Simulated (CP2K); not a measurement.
**BLYP-D3(BJ)/DZVP-MOLOPT-SR-GTH (core potential) run of GeF2 (SMILES [F][Ge][F])**

What is the vertical singlet–triplet gap of GeF2 at BLYP-D3(BJ)/DZVP-MOLOPT-SR-GTH (core potential)? 

Program for the calculation: CP2K 2026.2.

1 further run of the same task is left out (set aside as unsound or not needed).

## 1. Starting point

GeF2: 3 atoms, total charge 0, spin state singlet. As SMILES, `[F][Ge][F]`. The coordinates come from a PBE0-D4/def2-TZVP relaxation.

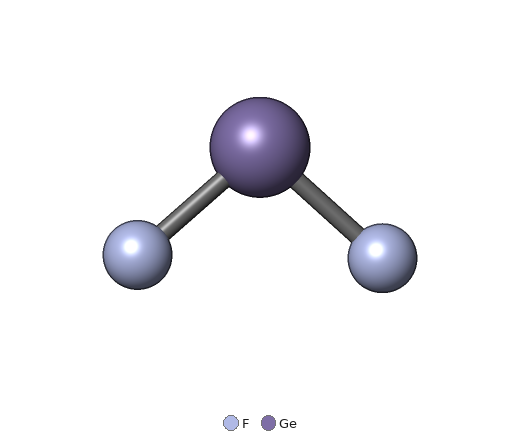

The structure, seen from a chosen angle (fluorine light blue, germanium purple).

## 2. A single-point energy at BLYP-D3(BJ)/DZVP-MOLOPT-SR-GTH (core potential)

job.inp

```
&GLOBAL
 PROJECT_NAME job
 RUN_TYPE ENERGY
 PRINT_LEVEL MEDIUM
&END GLOBAL

&FORCE_EVAL
 METHOD Quickstep
 &DFT
  BASIS_SET_FILE_NAME BASIS_MOLOPT
  POTENTIAL_FILE_NAME GTH_POTENTIALS
  &QS
   METHOD GPW
   EPS_DEFAULT 1.0E-10
  &END QS
  &MGRID
   CUTOFF 400
   REL_CUTOFF 50
   NGRIDS 4
  &END MGRID
  &POISSON
   PERIODIC NONE
   POISSON_SOLVER MULTIPOLE
  &END POISSON
  &SCF
   SCF_GUESS ATOMIC
   EPS_SCF 1.0E-06
   MAX_SCF 150
   ADDED_MOS 10
   &DIAGONALIZATION
    ALGORITHM STANDARD
   &END DIAGONALIZATION
   &MIXING
    METHOD BROYDEN_MIXING
    ALPHA 0.2
    NBUFFER 4
   &END MIXING
  &END SCF
  &XC
   &XC_FUNCTIONAL BLYP
   &END XC_FUNCTIONAL
   &VDW_POTENTIAL
    POTENTIAL_TYPE PAIR_POTENTIAL
    &PAIR_POTENTIAL
     TYPE DFTD3(BJ)
     PARAMETER_FILE_NAME dftd3.dat
     REFERENCE_FUNCTIONAL BLYP
     R_CUTOFF 15
    &END PAIR_POTENTIAL
   &END VDW_POTENTIAL
  &END XC
  &PRINT
   &MOMENTS
    PERIODIC F
    REFERENCE COM
    MAX_MOMENT 1
   &END MOMENTS
   &MO ON
    ENERGIES T
    OCCUPATION_NUMBERS T
    NDIGITS 6
    &EACH
     QS_SCF 0
    &END EACH
    ADD_LAST NUMERIC
   &END MO
   &HIRSHFELD OFF
   &END HIRSHFELD
  &END PRINT
 &END DFT
 &SUBSYS
  &CELL
   ABC 8.3 9.4 7.8
   PERIODIC NONE
  &END CELL
  &COORD
   F     -0.675900    -1.101800    -0.497500
   Ge     0.637500    -0.295200     0.320200
   F      0.027600     1.332100     0.164100
  &END COORD
  &TOPOLOGY
   &CENTER_COORDINATES
   &END CENTER_COORDINATES
  &END TOPOLOGY
  &KIND F
   BASIS_SET DZVP-MOLOPT-SR-GTH-q7
   POTENTIAL GTH-BLYP-q7
  &END KIND
  &KIND Ge
   BASIS_SET DZVP-MOLOPT-SR-GTH-q4
   POTENTIAL GTH-BLYP-q4
  &END KIND
 &END SUBSYS
&END FORCE_EVAL
```

Launch:

```
$ OMP_NUM_THREADS=1 cp2k.psmp -i job.inp -o job.out
```

The program printed:

```text
CP2K| version string:                                       CP2K version 2026.2
[...]
 GLOBAL| Method name                                                        CP2K
[...]
 GLOBAL| Run type                                                         ENERGY
[...]
 DFT| Spin restricted Kohn-Sham (RKS) calculation                            RKS
 DFT| Multiplicity                                                             1
[...]
 DFT| Charge                                                                   0
[...]
 FUNCTIONAL| BECKE88:
 FUNCTIONAL| LYP:
[...]
 QS| Method:                                                                 GPW
[...]
 QS| Density cutoff [a.u.]:                                                200.0
[...]
 QS| Relative density cutoff [a.u.]:                                        25.0
[...]
                             - Atoms:                                          3
[...]
                             - Spherical basis functions:                     39
[...]
 Number of electrons:                                                         18
[...]
     1 NoMix/Diag. 0.20E+00    0.5     0.58055995       -52.2685193526 -5.23E+01
[...]
    26 Broy./Diag. 0.20E+00    0.6     0.00000094       -52.4497655538 -4.67E-06
  *** SCF run converged in    26 steps ***
[...]
  Overlap energy of the core charge distribution:               0.00000023278537
  Self energy of the core charge distribution:               -137.63853392861759
  Core Hamiltonian energy:                                     38.26194798506261
  Hartree energy:                                              57.37351997429418
  Exchange-correlation energy:                                -10.44428459622415
  Dispersion energy:                                           -0.00241522112372
  Total energy:                                               -52.44976555382330
[...]
                     Mulliken Population Analysis
 #  Atom  Element  Kind  Atomic population                           Net charge
       1     F        1          7.427696                             -0.427696
       2     Ge       2          3.143759                              0.856241
       3     F        1          7.428545                             -0.428545
 # Total charge                             18.000000                  0.000000
[...]
  Dipole moment [Debye]
    X=  0.2285441E+01 Y= -0.9874243E+00 Z=  0.1152879E+01  Total=      2.7436067
 ENERGY| Total FORCE_EVAL ( QS ) energy [hartree]            -52.449765553823298
[...]
```

Wall time 16 s (1 thread of Arm Neoverse V1, shared host); peak memory 0.78 GiB.

## 3. The triplet

molecule.inp

```
&FORCE_EVAL
  METHOD Quickstep
  &DFT
    BASIS_SET_FILE_NAME BASIS_MOLOPT
    POTENTIAL_FILE_NAME GTH_POTENTIALS
    CHARGE 0
    MULTIPLICITY 3
    UNRESTRICTED_KOHN_SHAM T
    &QS
      METHOD GPW
      EPS_DEFAULT 1.0E-10
    &END QS
    &MGRID
      CUTOFF 400
      REL_CUTOFF 50
      NGRIDS 4
    &END MGRID
    # no periodic images
    &POISSON
      PERIODIC NONE
      POISSON_SOLVER MULTIPOLE
    &END POISSON
    &SCF
      SCF_GUESS ATOMIC
      EPS_SCF 1.0E-06
      MAX_SCF 30
      &OT ON
        MINIMIZER DIIS
        PRECONDITIONER FULL_ALL
      &END OT
      &OUTER_SCF
        EPS_SCF 1.0E-06
        MAX_SCF 5
      &END OUTER_SCF
    &END SCF
    &XC
      &XC_FUNCTIONAL BLYP
      &END XC_FUNCTIONAL
      &VDW_POTENTIAL
        POTENTIAL_TYPE PAIR_POTENTIAL
        &PAIR_POTENTIAL
          TYPE DFTD3(BJ)
          PARAMETER_FILE_NAME dftd3.dat
          REFERENCE_FUNCTIONAL BLYP
          R_CUTOFF 15
        &END PAIR_POTENTIAL
      &END VDW_POTENTIAL
    &END XC
    &PRINT
      &MOMENTS
        PERIODIC F
        REFERENCE COM
        MAX_MOMENT 1
      &END MOMENTS
      &MO_CUBES
        NLUMO 5
        NHOMO -1
        WRITE_CUBE F
      &END MO_CUBES
      &HIRSHFELD OFF
      &END HIRSHFELD
    &END PRINT
  &END DFT
  &SUBSYS
    &CELL
      ABC [angstrom] 8.3 9.4 7.8
      PERIODIC NONE
    &END CELL
    &COORD
      F     -0.675900    -1.101800    -0.497500
      Ge     0.637500    -0.295200     0.320200
      F      0.027600     1.332100     0.164100
    &END COORD
    &TOPOLOGY
      &CENTER_COORDINATES
      &END CENTER_COORDINATES
    &END TOPOLOGY
    &KIND F
      BASIS_SET DZVP-MOLOPT-SR-GTH-q7
      POTENTIAL GTH-BLYP-q7
    &END KIND
    &KIND Ge
      BASIS_SET DZVP-MOLOPT-SR-GTH-q4
      POTENTIAL GTH-BLYP-q4
    &END KIND
  &END SUBSYS
&END FORCE_EVAL

&GLOBAL
  PROJECT_NAME molecule
  RUN_TYPE ENERGY
  PRINT_LEVEL MEDIUM
&END GLOBAL
```

Launch:

```
$ OMP_NUM_THREADS=1 cp2k.psmp -i molecule.inp -o molecule.out
```

The program printed:

```text
CP2K| version string:                                       CP2K version 2026.2
[...]
 GLOBAL| Method name                                                        CP2K
[...]
 GLOBAL| Run type                                                         ENERGY
[...]
 DFT| Spin unrestricted (spin-polarized) Kohn-Sham calculation               UKS
 DFT| Multiplicity                                                             3
[...]
 DFT| Charge                                                                   0
[...]
 FUNCTIONAL| BECKE88:
 FUNCTIONAL| LYP:
[...]
 QS| Method:                                                                 GPW
[...]
 QS| Density cutoff [a.u.]:                                                200.0
[...]
 QS| Relative density cutoff [a.u.]:                                        25.0
[...]
                             - Atoms:                                          3
[...]
                             - Spherical basis functions:                     39
[...]
 Number of electrons:                                                         10
[...]
     1 OT DIIS     0.15E+00    1.1     0.18885597       -49.9381182195 -4.99E+01
[...]
     5 OT DIIS     0.15E+00    1.1     0.00000048       -52.3100743437 -4.67E-10
  *** SCF run converged in     5 steps ***
[...]
  Overlap energy of the core charge distribution:               0.00000023278537
  Self energy of the core charge distribution:               -137.63853392861759
  Core Hamiltonian energy:                                     38.25074407795123
  Hartree energy:                                              57.51193193836892
  Exchange-correlation energy:                                -10.43180144307184
  Dispersion energy:                                           -0.00241522112372
  Total energy:                                               -52.31007434370763
[...]
                     Mulliken Population Analysis
 #  Atom  Element  Kind  Atomic population (alpha,beta) Net charge  Spin moment
       1     F        1         3.778570     3.590332    -0.368902     0.188238
       2     Ge       2         2.442955     0.816762     0.740283     1.626193
       3     F        1         3.778475     3.592906    -0.371381     0.185568
 # Total charge and spin       10.000000     8.000000     0.000000     2.000000
[...]
  Dipole moment [Debye]
    X=  0.2287232E+01 Y= -0.9949287E+00 Z=  0.1151857E+01  Total=      2.7473785
[...]
 HOMO - LUMO gap [eV] :    2.330077
 ENERGY| Total FORCE_EVAL ( QS ) energy [hartree]            -52.310074343707633
[...]
```

Run time: 44 s. Hardware: 1 thread of Arm Neoverse V1, shared host; peak memory 0.69 GiB.

## 4. What came out

Level: BLYP-D3(BJ)/DZVP-MOLOPT-SR-GTH (core potential).

| quantity | value |
| --- | --- |
| singlet: total energy | -52.44977 Eh |
| singlet: dipole moment | 2.74 D |
| singlet: HOMO energy | -7.54 eV |
| singlet: LUMO energy | -3.02 eV |
| singlet: HOMO–LUMO gap | 4.51 eV |
| singlet: dispersion energy | -6.34 kJ/mol |
| triplet: total energy | -52.31007 Eh |
| triplet: dipole moment | 2.75 D |
| triplet: HOMO energy (highest over α and β) | -3.86 eV |
| triplet: dispersion energy | -6.34 kJ/mol |
| triplet: ⟨S²⟩ | 2.002 |
| vertical energy of the triplet above the singlet | 3.801 eV |

At this shape the triplet lies 3.80 eV (367 kJ/mol) above the singlet.
